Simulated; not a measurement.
# Al3GaAs4: further runs on a relaxed guess

The task, for Al3GaAs4: see whether it has a gap, which orbitals make up the states near it and how charge is shared, tighten the relaxation, compute its phonons and get its elastic tensor.

Computed with an electronic-structure code (DFT PBE, scalar-relativistic, plane waves, PAW, unless a step's input says otherwise).

1 further run of the same task is left out (it didn't finish).

### 1 Starting point

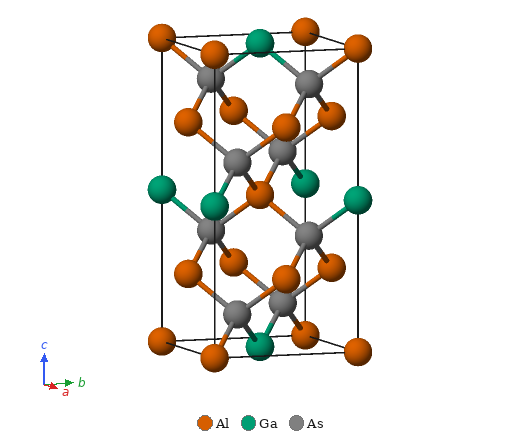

Start, viewed slightly off an axis; aluminium orange, gallium teal, arsenic grey. Atoms on the faces are drawn again on the opposite ones. The cell drawn here is the conventional one.

Structure file:

```
Al Ga As
1.0
    -2.86640    2.86640    5.73324
     2.86640   -2.86640    5.73324
     2.86640    2.86640   -5.73324
Al Ga As
3 1 4
Cartesian
  0.0000 0.0000 0.0000
  2.8664 0.0000 2.8666
  0.0000 2.8664 2.8666
  0.0000 0.0000 5.7332
  1.4289 1.4289 -1.4383
  1.4375 -1.4375 7.1715
  1.4375 1.4375 4.2949
  -1.4375 1.4375 7.1715
```

The cell was relaxed beforehand at this level, from a generated guess; it needn't be the stable form of this composition. At a tolerance of 0.02 Å it has space group I-42m (No. 121); it has 23.55 Å³/atom, an uncorrected energy of -0.45 eV/atom over the elements.

### 2 Static run: bands, density of states and charges

input.yaml

```yaml
crystal:
  lattice:
    - [-2.8664042, 2.8664042, 5.7332375]
    - [2.8664042, -2.8664042, 5.7332375]
    - [2.8664042, 2.8664042, -5.7332375]
  atoms:
    - { symbol: Al, position: [0.0, 0.0, 0.0] }
    - { symbol: Al, position: [0.25, 0.75, 0.5] }
    - { symbol: Al, position: [0.75, 0.25, 0.5] }
    - { symbol: Ga, position: [0.5, 0.5, 0.0] }
    - { symbol: As, position: [0.123817, 0.123817, 0.498503] }
    - { symbol: As, position: [0.374686, 0.876183, 0.0] }
    - { symbol: As, position: [0.625314, 0.625314, 0.501497] }
    - { symbol: As, position: [0.876183, 0.374686, 0.0] }
basis:
  ecutwfc: 420
kpoints:
  mp_grid: { grid: [8, 8, 8] }
  band_path:
    path:
      - [[0.0, 0.0, 0.0], [0.0, 0.0, 0.5], [0.25, 0.25, 0.25], [0.0, 0.5, 0.0], [0.0, 0.0, 0.0], [0.5, 0.5, -0.5], [0.31249064, 0.68750936, -0.31249064]]
      - [[-0.31249064, 0.31249064, 0.31249064], [0.0, 0.0, 0.0]]
      - [[0.0, 0.0, 0.5], [-0.12498129, 0.12498129, 0.5]]
      - [[0.5, 0.5, -0.12498129], [0.5, 0.5, -0.5]]
    npoints: 14
hamiltonian:
  xc: pbe
scf:
  occupations: { method: gaussian, width: 0.02 }
  n_extra_bands: 20
output:
  forces: true
  stress: true
  eigenvalues: true
  populations: true
  dos: { projected: true, de: 0.02, nscf_kmesh: { grid: [12, 12, 12] } }
  bader: true
  write_density: true
  write_potential: true
  elf: true
  volumetric_format: npy
```

Started as:

```sh
$ dft run input.yaml --threads 4 --pin off --max-ram 8192MiB --backend cpu --events-out ev --progress --plain --runs-dir out
```

Standard output:

```text
Warning: RAYON_NUM_THREADS=4 ignored (pool sized by the plan → 4); use --threads N
scf.n_extra_bands = 20 over 41 filled bands (N_el = 82.0): the run solves 61 bands
Engine: dft, aarch64-unknown-linux-gnu
Pseudopotentials: kind: paw
Pseudopotential: Al, paw, valence charge 3, recommended cutoff 420 eV (normal), Al.paw
Pseudopotential: Ga, paw, valence charge 13, recommended cutoff 420 eV (normal), Ga.paw
Pseudopotential: As, paw, valence charge 15, recommended cutoff 420 eV (normal), As.paw
Functional definition: PBE
  parameter kappa = 0.804
  parameter beta = 0.06672455060314922
  exchange = pbe_x(kappa = kappa, mu = beta*pi^2/3)
  correlation = pbe_c(beta = beta)
Crystal: 8 atoms, lattice volume = 188.423 Å³
Basis set: ecut = 420 eV, 3739 PW (Γ), exchange–correlation on 96×96×96 points (8 copies of the dense FFT grid, shifted against one another)
Bands: 61, of which v1, the nominal top of the filled ones, is band 41 counted from 1 (40 counted from 0)
Symmetry: 8 space group operations
Space group: I-42m (ITA 121), of the structure as read, at distance tolerance 5.7e-5 Å
k-points: 59 of 512 (time reversal used)
Non-local potential: Al, projectors of the file, l = 0: 2, l = 1: 2, l = 2: 1
Non-local potential: Ga, projectors of the file, l = 0: 2, l = 1: 2, l = 2: 3, l = 3: 1
Non-local potential: As, projectors of the file, l = 0: 2, l = 1: 2, l = 2: 3, l = 3: 1
PAW form: soft (Blöchl's): semilocal exchange-correlation on the pseudo side does not see the compensation charge
PAW one-centre angular grid: Al, 110 points (default); XC on 64 Gauss nodes
PAW one-centre angular grid: Ga, 590 points (default); XC on 64 Gauss nodes
PAW one-centre angular grid: As, 590 points (default); XC on 64 Gauss nodes
Initial density: superposition of atomic densities (neutral atoms: chi_scale 0, normalization atom), corrected by the library's trained network
Initial wavefunctions: pseudopotential atomic-orbital guess
Functional: x = pbe(κ = 0.804, μ = 0.2195149727645171), c = pbe(β = 0.06672455060314922)
SCF iter   1: F=—  HF=-24823.690622 eV  |F-HF|=—  |Δ(HF+E_count)|=         —  Δρ=1.78e-3  dr2=1.14e-2  ethr=1.77e-3  ⟨swp⟩=6.1  Hψ=15100  notcnv=0  defer=200
preconditioner: auto → Resta (q_TF=auto, 2.375 Å⁻¹)  ε∞=2.9  [insulator: Δε(μ)=1.317 eV  Ē_g=12.824 eV  σ=0.020 eV  W_gap=1.00  n_scr=36 (ndim 8)  ℏωp=17.5 eV  f_vac=0.025  D(μ)=0.00/eV (n_scr^D=0)  ε∞_Penn≈2.9]
SCF iter   2: F=—  HF=-24823.686981 eV  |F-HF|=—  |Δ(HF+E_count)|=   3.64e-3  Δρ=8.64e-4  dr2=2.47e-3  ethr=1.39e-5  ⟨swp⟩=2.0  Hψ=5779  notcnv=0  defer=825
SCF iter   3: F=—  HF=-24823.686901 eV  |F-HF|=—  |Δ(HF+E_count)|=   7.93e-5  Δρ=4.34e-4  dr2=3.29e-4  ethr=3.01e-6  ⟨swp⟩=2.0  Hψ=4344  notcnv=0  defer=825
SCF iter   4: F=—  HF=-24823.686714 eV  |F-HF|=—  |Δ(HF+E_count)|=   1.87e-4  Δρ=1.49e-4  dr2=6.57e-5  ethr=4.01e-7  ⟨swp⟩=2.0  Hψ=4013  notcnv=0  defer=825
SCF iter   5: F=—  HF=-24823.686764 eV  |F-HF|=—  |Δ(HF+E_count)|=   5.00e-5  Δρ=3.98e-5  dr2=3.36e-6  ethr=8.01e-8  ⟨swp⟩=3.0  Hψ=5193  notcnv=0  defer=825
SCF iter   6: F=—  HF=-24823.686768 eV  |F-HF|=—  |Δ(HF+E_count)|=   4.07e-6  Δρ=1.84e-5  dr2=7.88e-7  ethr=4.10e-9  ⟨swp⟩=2.0  Hψ=5193  notcnv=0  defer=825
SCF iter   7: F=-24823.686768 eV  HF=-24823.686768 eV  |F-HF|=1.28e-7  |Δ(HF+E_count)|=   7.19e-8  Δρ=5.83e-6  dr2=4.61e-8  ethr=1.22e-10  ⟨swp⟩=13.2  Hψ=26760  notcnv=0
SCF 1 converged in 7 iterations: F = -24823.686768 eV  dr2 = 4.61e-8
NSCF: frozen V_eff on 130 k-points
NSCF: frozen V_eff on 163 k-points
SCF converged after 7 iterations
Free energy (F): -24823.686768 eV
Harris-Foulkes:  -24823.686768 eV  (|F-HF|=1.28e-7)
Internal energy: -24823.686768 eV  (E = F + TS)
E sigma→0 (E₀):  -24823.686768 eV
Fermi energy:    7.030216 eV
--- Per-component energies (eV) ---
  E_band       = -1154.254303
  E_kinetic    = 595.451988
  E_local      = -10810.703505  (includes V_loc(G=0)·N_el)
  E_nonlocal   = -2225.584471
  E_hartree    = 5622.185403
  E_xc         = -503.630977
  E_vxc        = -459.984974  (∫ρ·V_xc dr)
  E_paw        = -10733.899300  (= ΣΔE_a)
  E_vpaw       = 502.200789  (= ΣTr[D̂ρ^β])
  E_aug_tail   = -0.000085  (compensation charges beyond the density's cutoff)
  E_ewald      = -6767.505822
  E_smearing   = -0.000000  (= −TS)
  E_closure    = 0.000000  (closes the sum)
  Σ components = -24823.686768   (vs F -24823.686768, Δ=0.00e0)
--- Forces (eV/Å), atoms counted from 1 ---
  atom   1  Al    -0.00000000     0.00000000     0.00000000
  atom   2  Al    -0.00000000     0.00000000    -0.00000000
  atom   3  Al    -0.00000000    -0.00000000    -0.00000000
  atom   4  Ga    -0.00000000     0.00000000    -0.00000000
  atom   5  As    -0.00029137    -0.00029137     0.00003236
  atom   6  As     0.00029137    -0.00029137    -0.00003236
  atom   7  As     0.00029137     0.00029137     0.00003236
  atom   8  As    -0.00029137     0.00029137    -0.00003236
  max |Σ_I F_I| component: 1.43e-17 eV/Å
--- Stress (GPa, compression-positive) ---
        0.007246       0.000000       0.000000
        0.000000       0.007246      -0.000000
        0.000000      -0.000000       0.003989
  P = ⅓ Tr σ = 0.0062 GPa (0.062 kbar)
--- Band table (eV; the first three rows and the last of 59) ---
  k-point 0: bands = ["-28.1904", "-28.1899", "-28.1894", "-28.1894", "-28.1800", "-28.1799", "-28.1791", "-28.1791", "-28.1789", "-28.1788", "-28.1786", "-28.1786", "-28.1614", "-28.1614", "-28.1612", "-28.1612", "-28.1611", "-28.1608", "-28.1604", "-28.1604", "-8.0705", "-8.0705", "-8.0698", "-8.0036", "-8.0032", "-5.4803", "-3.5171", "-3.4845", "-3.4845", "0.4063", "1.1133", "1.2773", "3.2314", "3.3069", "3.5712", "3.5712", "4.1796", "4.1796", "6.3579", "6.3667", "6.3667", "7.6935", "7.9024", "8.5338", "10.4752", "10.4752", "10.4791", "10.7804", "10.7804", "11.4526", "11.7391", "11.8856", "11.8856", "12.2655", "12.5089", "14.7471", "15.5376", "15.5449", "16.3799", "16.3799", "16.5938"]
  k-point 1: bands = ["-28.1903", "-28.1899", "-28.1894", "-28.1894", "-28.1800", "-28.1798", "-28.1792", "-28.1791", "-28.1789", "-28.1788", "-28.1787", "-28.1786", "-28.1614", "-28.1613", "-28.1612", "-28.1611", "-28.1611", "-28.1608", "-28.1605", "-28.1604", "-8.0709", "-8.0709", "-8.0701", "-8.0035", "-8.0031", "-5.3790", "-3.5964", "-3.5776", "-3.5117", "0.4736", "1.1579", "1.2889", "3.1161", "3.1727", "3.6730", "4.0935", "4.1113", "4.2756", "5.2711", "6.0628", "6.3283", "8.1680", "8.5604", "9.2469", "10.3240", "10.4657", "10.5011", "10.5970", "10.9047", "11.0397", "11.0490", "12.3411", "12.5842", "13.1939", "13.2961", "14.8099", "15.1617", "15.1627", "15.3811", "15.4832", "15.6717"]
  k-point 2: bands = ["-28.1902", "-28.1898", "-28.1896", "-28.1895", "-28.1799", "-28.1795", "-28.1794", "-28.1792", "-28.1790", "-28.1788", "-28.1787", "-28.1785", "-28.1615", "-28.1612", "-28.1611", "-28.1611", "-28.1610", "-28.1609", "-28.1607", "-28.1604", "-8.0719", "-8.0718", "-8.0708", "-8.0030", "-8.0029", "-5.0883", "-3.8333", "-3.7793", "-3.5469", "0.5414", "1.1539", "1.1883", "3.0239", "3.5728", "3.6997", "3.8696", "4.5443", "4.8125", "4.8135", "5.3007", "6.1823", "8.5173", "9.2085", "9.7579", "9.9729", "10.5290", "10.5811", "10.6613", "10.8878", "11.2159", "11.8965", "12.8074", "12.8259", "13.7903", "13.8944", "13.9988", "14.3859", "14.3983", "14.6027", "14.6857", "14.7898"]
  k-point 58: bands = ["-28.1909", "-28.1895", "-28.1893", "-28.1893", "-28.1802", "-28.1797", "-28.1795", "-28.1791", "-28.1791", "-28.1787", "-28.1787", "-28.1782", "-28.1616", "-28.1614", "-28.1612", "-28.1612", "-28.1612", "-28.1605", "-28.1603", "-28.1603", "-8.0716", "-8.0698", "-8.0698", "-8.0038", "-8.0031", "-4.7737", "-4.6444", "-3.5168", "-3.5168", "0.4600", "0.9921", "2.8359", "3.1809", "4.1770", "4.1787", "4.1787", "4.1856", "4.9689", "4.9689", "5.0591", "5.0591", "7.8923", "7.8923", "8.0717", "8.7525", "8.8348", "8.9101", "9.9561", "9.9961", "12.8801", "12.8801", "13.1259", "13.1259", "13.4686", "13.6942", "16.2725", "16.3183", "16.3889", "16.3889", "16.4698", "16.9267"]
--- Löwdin populations: 8 sites ---
  site symbol       q [e]
     0     Al      2.6157
     1     Al      2.6159
     2     Al      2.6159
     3     Ga     12.9208
     4     As     15.2594
     5     As     15.2594
     6     As     15.2594
     7     As     15.2594
  spilling = 0.002365 (of n_electrons = 82.000000)
--- Bader charges: 8 sites ---
  site symbol  charge [e]  shift [e]
     0     Al      1.9435     0.0013
     1     Al      1.9454     0.0011
     2     Al      1.9454     0.0011
     3     Ga      0.6944     0.0001
     4     As     -1.6321     0.0009
     5     As     -1.6321     0.0009
     6     As     -1.6321     0.0009
     7     As     -1.6321     0.0009
  estimated error of the sums over rays = 3.5e-4 e
```

It took 2 min on 4 threads of Arm Neoverse V1, shared host; peak memory 1.4 GiB.

Site by site:

```csv
atom,Löwdin electrons,Bader charge (e),Bader volume (Å³)
Al1,2.62,+1.94,8.6
Al2,2.62,+1.95,8.5
Al3,2.62,+1.95,8.5
Ga4,12.92,+0.69,17.7
As5,15.26,-1.63,36.3
As6,15.26,-1.63,36.3
As7,15.26,-1.63,36.3
As8,15.26,-1.63,36.3
```

The Löwdin counts miss 0.19 of the 82 electrons, which the atomic orbitals do not span, so they are no charges.

bands.tsv at the labelled points (eV, zero at the valence-band top; the bands nearest the gap):

```tsv
point	band 38	band 39	band 40	band 41	band 42	band 43	band 44	band 45
Γ	-2.19	-0.01	0.00	0.00	1.33	1.54	2.17	4.11
X	-0.88	-0.85	-0.84	-0.82	1.41	1.98	3.20	3.23
P	-0.95	-0.89	-0.86	-0.86	2.12	2.83	2.83	2.91
N	-1.89	-1.88	-1.04	-0.96	3.08	3.52	3.58	3.64
Γ	-2.19	-0.01	0.00	0.00	1.33	1.54	2.17	4.11
M	-1.40	-1.40	-1.31	-1.31	1.52	1.52	1.70	2.38
S	-1.71	-1.70	-0.87	-0.82	2.02	2.89	3.48	3.53
S0	-1.71	-1.70	-0.87	-0.82	2.02	2.89	3.48	3.53
Γ	-2.19	-0.01	0.00	0.00	1.33	1.54	2.17	4.11
X	-0.88	-0.85	-0.84	-0.82	1.41	1.98	3.20	3.23
R	-1.09	-1.02	-0.98	-0.91	1.81	2.32	3.85	3.91
G	-1.09	-1.02	-0.98	-0.91	1.81	2.32	3.85	3.91
M	-1.40	-1.40	-1.31	-1.31	1.52	1.52	1.70	2.38
```

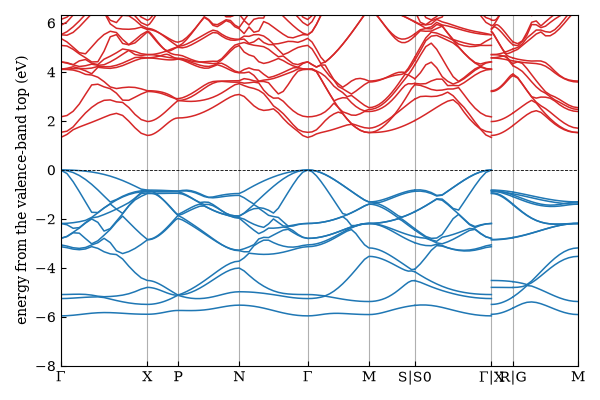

Bands along the path; filled bands blue, empty bands red. Deeper bands lie below the window drawn.

Counts of states by energy window (eV from the valence-band top), total and by projection:

```csv
from,to,total,Al 3s,Al 3p,Ga 4p,As 4s,As 4p
-5,-4,2.62,0.73,0.16,0.07,0.19,1.39
-4,-3,2.51,0.21,0.48,0.17,0.12,1.47
-3,-2,5.49,0.21,1.27,0.42,0.11,3.41
-2,-1,6.47,0.11,1.29,0.46,0.06,4.46
-1,0,3.00,0.02,0.41,0.18,0.01,2.34
0,1,0.00,0.00,0.00,0.00,0.00,0.00
1,2,0.59,0.04,0.19,0.05,0.09,0.09
2,3,4.45,0.60,1.23,0.35,0.54,0.89
3,4,4.72,0.87,1.25,0.41,0.42,1.02
4,5,6.21,0.46,2.34,0.82,0.25,1.22
5,6,6.11,0.31,2.11,0.71,0.16,1.26
6,7,4.26,0.25,1.30,0.42,0.14,0.88
```

A further 62 or so states lie below the table's range.

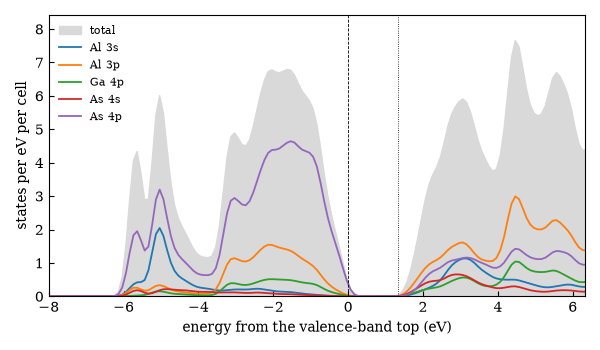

Total and projected density of states, smoothed over about 0.40 eV. The dotted line marks the lowest empty level found on the path.

The maps below are laid out on this run's own conventional cell (a, b, c = 5.733, 5.733, 11.466 Å).

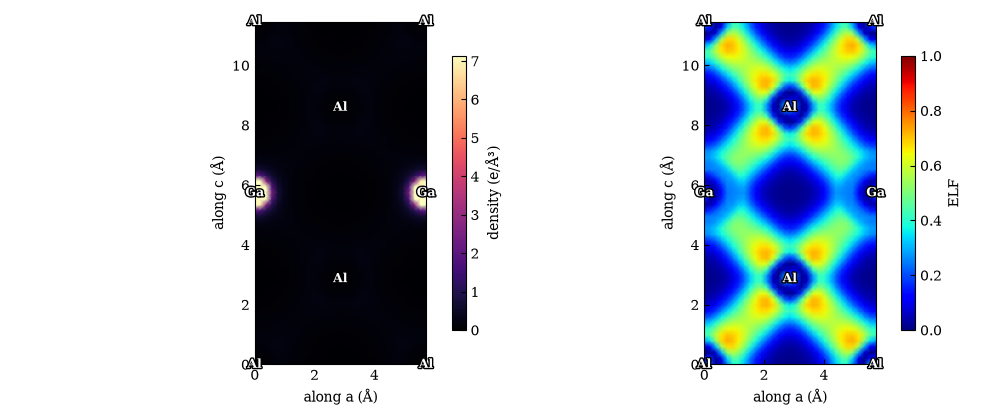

Density (left) and ELF (right) in a lattice plane of the grid's cell (edges 5.73 and 11.47 Å, at 0.000 of the third edge), which holds Al and Ga. Only atoms in the plane are labelled; the density scale stops at 7.14 e/Å³. Both are smooth fields of the valence electrons: close to the nuclei they are not physical.

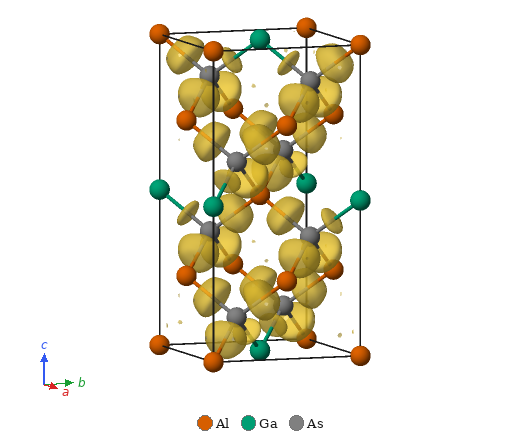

Surface of ELF = 0.72, drawn in one cell.

The highest ELF values outside the cores: 0.92 on the Al–As line, 1.0 Å from Al; 0.78 on the As–Ga line, 1.2 Å from As.

### 3 Relaxing to 0.001 eV/Å, on the response runs' mesh and smearing

input.yaml

```yaml
crystal:
  lattice:
    - [-2.8664042, 2.8664042, 5.7332375]
    - [2.8664042, -2.8664042, 5.7332375]
    - [2.8664042, 2.8664042, -5.7332375]
  atoms:
    - { symbol: Al, position: [0.0, 0.0, 0.0] }
    - { symbol: Al, position: [0.25, 0.75, 0.5] }
    - { symbol: Al, position: [0.75, 0.25, 0.5] }
    - { symbol: Ga, position: [0.5, 0.5, 0.0] }
    - { symbol: As, position: [0.123817, 0.123817, 0.498503] }
    - { symbol: As, position: [0.374686, 0.876183, 0.0] }
    - { symbol: As, position: [0.625314, 0.625314, 0.501497] }
    - { symbol: As, position: [0.876183, 0.374686, 0.0] }
basis:
  ecutwfc: 420
kpoints:
  mp_grid: { grid: [8, 8, 8] }
hamiltonian:
  xc: pbe
scf:
  occupations: { method: fixed }
output:
  forces: true
  stress: true
  eigenvalues: true
relax:
  adjacent_minimum: "off"
  f_tol: 0.001
  max_steps: 60
  cell: { stress_tol: 0.01 }
```

Started as:

```sh
$ dft run input.yaml --threads 4 --pin off --max-ram 8192MiB --backend cpu --events-out ev --progress --plain --runs-dir out
```

Standard output (excerpt; [...] marks lines left out):

```text
Warning: RAYON_NUM_THREADS=4 ignored (pool sized by the plan → 4); use --threads N
[...]
[... 5 set-up lines as earlier in the session ...]
[...]
Crystal: 8 atoms, lattice volume = 188.423 Å³
[...]
    - [2.8664042, -2.8664042, 5.7332375]
    - [2.8664042, 2.8664042, -5.7332375]
  atoms:
    - { symbol: Al, position: [0.0, 0.0, 0.0] }
    - { symbol: Al, position: [0.25, 0.75, 0.5] }
    - { symbol: Al, position: [0.75, 0.25, 0.5] }
    - { symbol: Ga, position: [0.5, 0.5, 0.0] }
    - { symbol: As, position: [0.12381699999999998, 0.12381699999999998, 0.498503] }
    - { symbol: As, position: [0.374686, 0.8761829999999999, 0.0] }
    - { symbol: As, position: [0.6253140000000001, 0.6253140000000001, 0.501497] }
    - { symbol: As, position: [0.8761829999999999, 0.374686, 0.0] }
```

It took 34 s on 4 threads of Arm Neoverse V1, shared host; peak memory 0.8 GiB.

The steps of the relaxation:

| step | energy from step 1 (eV/cell) | largest force component (eV/Å) | pressure (GPa) | volume (Å³) |
| --- | --- | --- | --- | --- |
| 1 | 0.0000 | 0.0003 | 0.01 | 188.42 |
| 2 | 0.0000 | 0.0003 | 0.01 | 188.42 |

Step 1 is the start. Step 2 repeats the geometry before it on a plane-wave basis chosen anew for that cell, so its energy need not be comparable with the rows above.

Lengths and angles in the start's conventional setting:

|  | before | after | change |
| --- | --- | --- | --- |
| a (Å) | 5.733 | 5.733 | 0.0 % |
| b (Å) | 5.733 | 5.733 | 0.0 % |
| c (Å) | 11.466 | 11.466 | 0.0 % |
| volume (Å³/atom) | 23.55 | 23.55 | 0.0 % |
| shortest distance (Å) | 2.480 | 2.480 | 0.0 % |
| space group (0.01 Å) | I-42m | I-42m | same |

The run keeps the 8 symmetry operations of the start, so it could not have lowered the symmetry.

[end of part 1 of 3]
